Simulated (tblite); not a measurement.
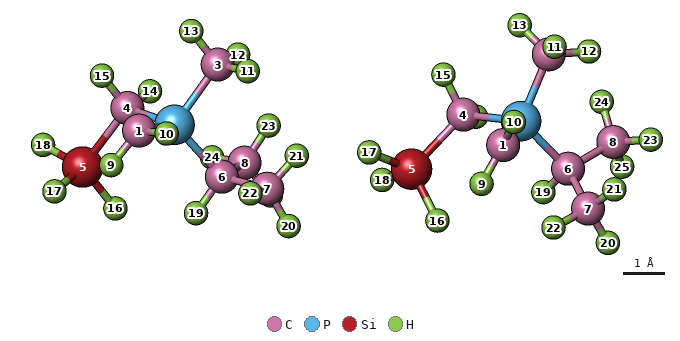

Two geometries of C6H17PSi, drawn at one scale. One is the start of a relaxation, the other its converged end. Style: ball-and-stick. Shown face on.

These are results of GFN2-xTB geometry optimisation, gas phase in tblite 0.8.0, not measurements. 

Which of the two is the end point?

Answer. The left one is the relaxed one. Over 163 geometry steps the energy falls by 116.1 kJ/mol. The largest move after the best rigid fit is that of an H atom, 1.96 Å. By element the largest moves are H 1.96 Å, C 0.94 Å, Si 0.73 Å, P 0.38 Å. Some distances before and after: C–P 1.815 → 1.907 Å, C–P 1.622 → 1.701 Å, C–Si 1.862 → 1.901 Å, C–P 1.791 → 1.827 Å. Among the angles between lasting bonds that change: C–P–C 108.4° → 128.4°, C–P–C 113.9° → 103.0°, P–C–H 121.7° → 111.7°. Among other motions, groups turn about C–P by about 50°, C–P by about 45°, C–Si by about 35°. Cost: 1.5 s on 1 thread of Arm Neoverse V2, on a shared host.
